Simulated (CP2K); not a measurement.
**BSiH4OF (SMILES FBO[SiH3]): PM3**

What is the vertical singlet–triplet gap of BSiH4OF at PM3? 

Program for the calculation: CP2K 2026.2.

7 further runs of the same task are left out: 4 that didn't finish, 3 set aside as unsound or not needed. Runs told in other sessions of the task aren't counted.

## (1) The system as given

The species is BSiH4OF (8 atoms), meant as a singlet with charge 0. SMILES: `FBO[SiH3]`. Geometry: relaxed at PBE0-D4/def2-TZVP. This is one conformer, not always the lowest.

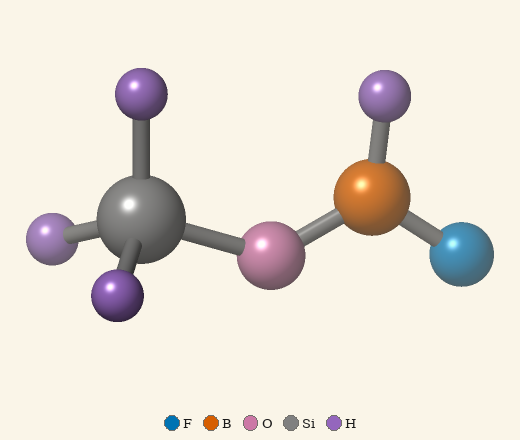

The structure, seen from a chosen angle (fluorine blue, boron orange, oxygen pink, silicon grey, hydrogen purple).

## (2) A single-point energy at PM3

gas.inp

```
&FORCE_EVAL
  METHOD QS
  &DFT
    &QS
      METHOD PM3
      EPS_DEFAULT 1.0E-10
      &SE
        &COULOMB
          CUTOFF [angstrom] 50
          RC_RANGE [angstrom] 0
        &END COULOMB
        &EXCHANGE
          CUTOFF [angstrom] 50
          RC_RANGE [angstrom] 0
        &END EXCHANGE
      &END SE
    &END QS
    &POISSON
      PERIODIC NONE
      POISSON_SOLVER ANALYTIC
    &END POISSON
    &SCF
      SCF_GUESS ATOMIC
      EPS_SCF 1.0E-06
      MAX_SCF 150
      ADDED_MOS 4
      &DIAGONALIZATION
        ALGORITHM STANDARD
      &END DIAGONALIZATION
      &MIXING
        METHOD DIRECT_P_MIXING
        ALPHA 0.4
      &END MIXING
    &END SCF
    &PRINT
      &MOMENTS
        PERIODIC F
        REFERENCE COM
        MAX_MOMENT 1
      &END MOMENTS
      &MO ON
        ENERGIES T
        OCCUPATION_NUMBERS T
        NDIGITS 6
        &EACH
          QS_SCF 0
        &END EACH
        ADD_LAST NUMERIC
      &END MO
      &HIRSHFELD OFF
      &END HIRSHFELD
    &END PRINT
  &END DFT
  &SUBSYS
    &CELL
      ABC 15 15.2 15.9
      PERIODIC NONE
    &END CELL
    &COORD
      UNIT bohr
      F     -3.0224280    -3.2110226     2.6949384
      B     -1.2952183    -1.4883483     2.1410597
      O     -0.9212415    -0.9015883    -0.2978208
      Si     0.9845473     1.0824351    -1.7865471
      H     -0.1422964    -0.5262887     3.8357661
      H     -0.5992322     2.8931707    -3.2170698
      H      2.5902476     2.4485181     0.0653845
      H      2.5794762    -0.4049683    -3.5407798
    &END COORD
    &TOPOLOGY
      &CENTER_COORDINATES
      &END CENTER_COORDINATES
    &END TOPOLOGY
  &END SUBSYS
&END FORCE_EVAL

&GLOBAL
  PROJECT gas
  RUN_TYPE ENERGY
  PRINT_LEVEL MEDIUM
&END GLOBAL
```

Launch:

```bash
$ OMP_NUM_THREADS=1 cp2k.psmp gas.inp > gas.out
```

The log of the run:

```text
CP2K| version string:                                       CP2K version 2026.2
[...]
 GLOBAL| Method name                                                        CP2K
[...]
 GLOBAL| Run type                                                         ENERGY
[...]
                             - Atoms:                                          8
[...]
                             - Spherical basis functions:                     20
[...]
 Number of electrons:                                                         24
[...]
     1 P_Mix/Diag. 0.40E+00    0.0     0.64415884       -29.8507384176 -2.99E+01
[...]
    15 DIIS/Diag.  0.23E-06    0.0     0.00000069       -34.1539198262 -2.81E-11
  *** SCF run converged in    15 steps ***
  Core-core repulsion energy [eV]:                           1241.84881401982420
  Core Hamiltonian energy [eV]:                             -1541.74652880606709
  Two-electron integral energy [eV]:                        -1258.95541562249423
  Electronic energy [eV]:                                   -2171.22423661731455
  Total energy [eV]:                                         -929.37542259749000
  Atomic reference energy [eV]:                               922.07474572940293
  Heat of formation [kcal/mol]:                              -168.35762146070380
[...]
 SE_DIPOLE| Moment [Debye]         -1.51752576      -1.54674614       0.85207324
 SE_DIPOLE| Derivative [a.u.]       0.00000000       0.00000000       0.00000000
 ENERGY| Total FORCE_EVAL ( QS ) energy [hartree]            -34.153919826226215
[...]
```

It took 0.28 s on 1 thread of Arm Neoverse V1, shared host.

## (3) The triplet

gas.inp

```
&FORCE_EVAL
    METHOD QS
    &DFT
        MULTIPLICITY 3
        UKS T
        &QS
            METHOD PM3
            EPS_DEFAULT 1.0E-10
            &SE
                &COULOMB
                    CUTOFF [angstrom] 50
                    RC_RANGE [angstrom] 0
                &END COULOMB
                &EXCHANGE
                    CUTOFF [angstrom] 50
                    RC_RANGE [angstrom] 0
                &END EXCHANGE
            &END SE
        &END QS
        &POISSON
            PERIODIC NONE
            POISSON_SOLVER ANALYTIC
        &END POISSON
        &SCF
            SCF_GUESS ATOMIC
            EPS_SCF 1.0E-06
            MAX_SCF 150
            ADDED_MOS 4
            &DIAGONALIZATION
                ALGORITHM STANDARD
            &END DIAGONALIZATION
            &MIXING
                METHOD DIRECT_P_MIXING
                ALPHA 0.4
            &END MIXING
        &END SCF
        &PRINT
            &MOMENTS
                PERIODIC F
                REFERENCE COM
                MAX_MOMENT 1
            &END MOMENTS
            &MO ON
                ENERGIES T
                OCCUPATION_NUMBERS T
                NDIGITS 6
                &EACH
                    QS_SCF 0
                &END EACH
                ADD_LAST NUMERIC
            &END MO
            &HIRSHFELD OFF
            &END HIRSHFELD
        &END PRINT
    &END DFT
    &SUBSYS
        &CELL
            ABC 15 15.2 15.9
            PERIODIC NONE
        &END CELL
        &COORD
            UNIT bohr
            F     -3.0224280    -3.2110226     2.6949384
            B     -1.2952183    -1.4883483     2.1410597
            O     -0.9212415    -0.9015883    -0.2978208
            Si     0.9845473     1.0824351    -1.7865471
            H     -0.1422964    -0.5262887     3.8357661
            H     -0.5992322     2.8931707    -3.2170698
            H      2.5902476     2.4485181     0.0653845
            H      2.5794762    -0.4049683    -3.5407798
        &END COORD
        &TOPOLOGY
            &CENTER_COORDINATES
            &END CENTER_COORDINATES
        &END TOPOLOGY
    &END SUBSYS
&END FORCE_EVAL

&GLOBAL
    PROJECT gas
    RUN_TYPE ENERGY
    PRINT_LEVEL MEDIUM
&END GLOBAL
```

Launch:

```bash
$ OMP_NUM_THREADS=1 cp2k.psmp gas.inp > gas.out
```

The log of the run:

```text
CP2K| version string:                                       CP2K version 2026.2
[...]
 GLOBAL| Method name                                                        CP2K
[...]
 GLOBAL| Run type                                                         ENERGY
[...]
                             - Atoms:                                          8
[...]
                             - Spherical basis functions:                     20
[...]
 Number of electrons:                                                         13
[...]
     1 P_Mix/Diag. 0.40E+00    0.0     0.48310246       -29.8507384176 -2.99E+01
[...]
    28 DIIS/Diag.  0.29E-06    0.0     0.00000083       -34.0049062425  2.15E-12
  *** SCF run converged in    28 steps ***
  Core-core repulsion energy [eV]:                           1241.84881401982420
  Core Hamiltonian energy [eV]:                             -1536.43115797876885
  Two-electron integral energy [eV]:                        -1261.47642562645751
  Electronic energy [eV]:                                   -2167.16937079199761
  Total energy [eV]:                                         -925.32055677217340
  Atomic reference energy [eV]:                               922.07474572940293
  Heat of formation [kcal/mol]:                               -74.85018673548061
[...]
 SE_DIPOLE| Moment [Debye]         -0.58952299      -0.63410715       0.65533715
 SE_DIPOLE| Derivative [a.u.]       0.00000000       0.00000000       0.00000000
 ENERGY| Total FORCE_EVAL ( QS ) energy [hartree]            -34.004906242547719
[...]
```

It took 0.36 s on 1 thread of Arm Neoverse V1, shared host.

## (4) What came out

At PM3:

```
                                        quantity            value
                           singlet: total energy     -34.15392 Eh
                          singlet: dipole moment           2.33 D
                            singlet: HOMO energy        -10.61 eV
                            singlet: LUMO energy          0.64 eV
                          singlet: HOMO–LUMO gap         11.25 eV
                      singlet: heat of formation  -168.4 kcal/mol
                           triplet: total energy     -34.00491 Eh
                          triplet: dipole moment           1.09 D
     triplet: HOMO energy (highest over α and β)         -6.64 eV
      triplet: LUMO energy (lowest over α and β)         -3.22 eV
                      triplet: heat of formation   -74.9 kcal/mol
vertical energy of the triplet above the singlet         4.055 eV
```

At this shape the triplet lies 4.05 eV (391 kJ/mol) above the singlet.
